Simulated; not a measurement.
# Calculations on C₂H₄ClN

### Relaxation

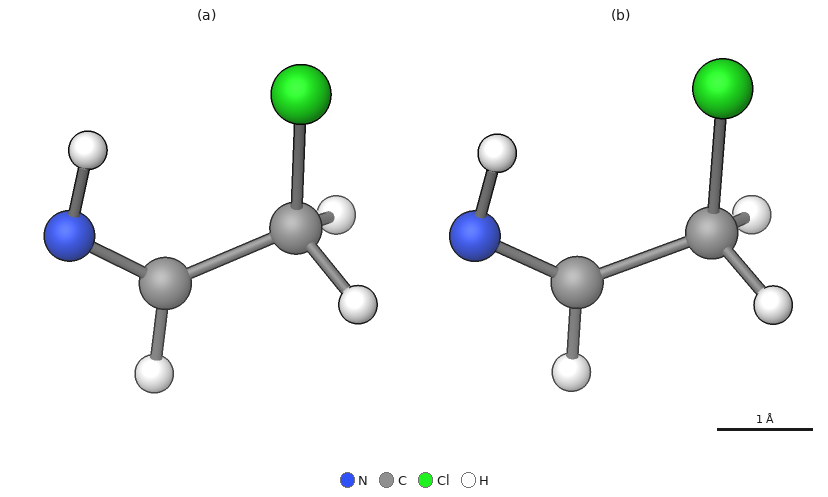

The structure of C₂H₄ClN before (left) and after (right) a relaxation, at one scale.

A ball-and-stick model, seen at a tilt.

The run was meant to prepare an end point of a later path (torsion) calculation, from a guessed geometry; whether the relaxed structure still is that end point isn't judged here.

The calculation used an electronic-structure code, RKS PBE-D4/def2-SVP.

The input:
```yaml
crystal:
  periodic: [false, false, false]
  atoms:
    - { symbol: "N", position_ang: [-0.6329, 1.4585, -0.2232] }
    - { symbol: C, position_ang: [0.0865, 0.6838, 0.4085] }
    - { symbol: C, position_ang: [0.2678, -0.7629, 0.0605] }
    - { symbol: Cl, position_ang: [-0.5758, -1.2354, -1.3413] }
    - { symbol: H, position_ang: [-1.1303, 0.9975, -1.0351] }
    - { symbol: H, position_ang: [0.6466, 1.089, 1.2783] }
    - { symbol: H, position_ang: [0.0309, -1.3723, 0.9355] }
    - { symbol: H, position_ang: [1.3993, -0.9152, -0.139] }
basis:
  gaussian: { orbitals: def2-SVP }
hamiltonian:
  xc: pbe
  dispersion: d4
relax:
  f_tol: 0.015
  max_steps: 40
```

Launched with:
```bash
dft run input.yaml --threads 1 --pin off --max-ram 2048MiB --backend cpu --events-out ev --progress --plain --runs-dir out
```

### What changed between the two?

The largest move after the best rigid fit is that of Cl4, 0.10 Å. By element the largest moves are Cl 0.10 Å, N 0.09 Å, H 0.06 Å, C 0.06 Å. Among the contacts that change: C3–Cl4 1.703 → 1.794 Å, C3–H8 1.159 → 1.110 Å, N1–C2 1.232 → 1.273 Å, C3–H7 1.092 → 1.110 Å. Bond angles that change, for instance: C3–C2–H6 118.2° → 112.5°, Cl4–C3–H7 113.4° → 108.0°, N1–C2–C3 124.0° → 129.0°. Over 6 geometry steps the energy falls by 0.281 eV. Largest force component: 3.1 eV/Å at the start, 0.0052 eV/Å at the end. Cost: 24 s on 1 thread of Intel(R) Xeon(R) Processor @ 2.70GHz, with other jobs on the host, peak memory 0.13 GiB.

### Relaxation

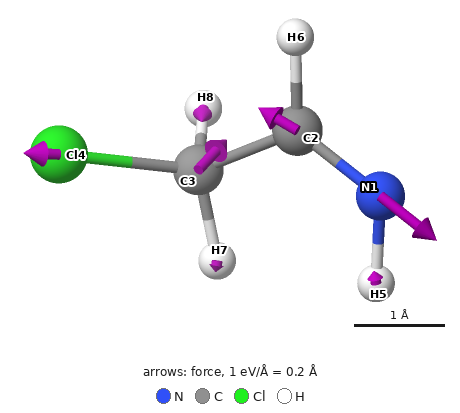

Starting geometry of C2H4ClN with the computed forces as purple arrows. The picture is a ball-and-stick view, seen at a tilt.

The run was meant to prepare an end point of a later path (torsion) calculation, from a guessed geometry; whether the relaxed structure still is that end point isn't judged here.

The calculation used RKS PBE-D4/def2-SVP. (no spin polarisation; force threshold 0.015 eV/Å; at most 40 steps)

> What follows when this structure is relaxed?

It isn't relaxed: the largest force vector, on N1, is 4.13 eV/Å. The final displacements follow the starting forces only in part (cosine between the two patterns 0.35). Cl4 moves most after the best rigid fit: 0.12 Å. By element the largest moves are Cl 0.12 Å, H 0.12 Å, N 0.09 Å, C 0.05 Å. Among the contacts that change: C3–Cl4 1.703 → 1.806 Å, C3–H8 1.159 → 1.110 Å, N1–C2 1.232 → 1.278 Å, N1–H5 1.058 → 1.039 Å. Among the angles between lasting bonds that change: Cl4–C3–H7 113.4° → 108.3°, C2–C3–H8 106.6° → 110.5°, C3–C2–H6 118.2° → 114.6°. Over 7 geometry steps the energy falls by 6.50 kcal/mol. Largest force component: 2.6 eV/Å at the start, 0.0059 eV/Å at the end. The run took 22 s on 1 thread of Intel(R) Xeon(R) Processor @ 2.70GHz, with other jobs on the host, peak memory 0.13 GiB.

### Path

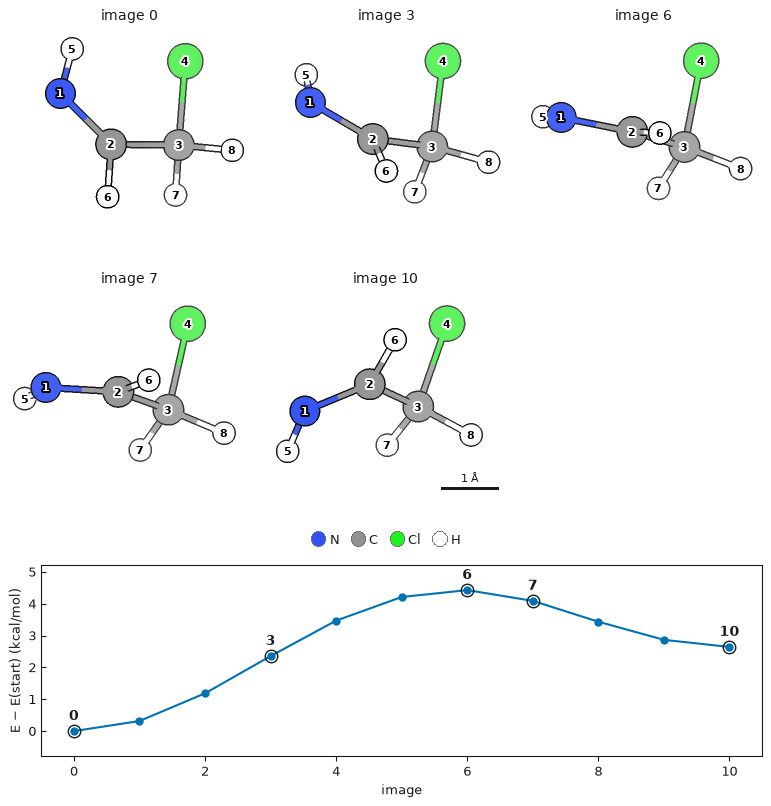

A nudged-elastic-band calculation for C2H4ClN. Images are numbered from 0 (start) to 10 (end). A ball-and-stick model, seen at a tilt.

Level of theory: RKS PBE-D4/def2-SVP. Settings: 9 movable images; climbing image; force threshold 0.05 eV/Å; iteration limit 60; starting path through a guess of the saddle point.

Question: What happens along the path, and what is the barrier?

Answer: The highest point, image 6, lies 4.43 kcal/mol above the start and 1.78 kcal/mol above the end; the end is at +2.64 kcal/mol relative to the start. The motion is a rotation about the C2–C3 bond by about 130°. No bond forms or breaks between the ends. Among the angles between lasting bonds that change up to the highest image: C3–C2–H6 112.5° → 115.7°, C2–C3–Cl4 113.1° → 110.9°. The band converged in 7 iterations, with a climbing image at the top. At the top, the vibrational analysis gives one imaginary mode (142i cm⁻¹), as a transition state must have.

Cost: 2.8 min on 1 thread of Intel(R) Xeon(R) Processor @ 2.70GHz, with other jobs on the host, peak memory 0.12 GiB.
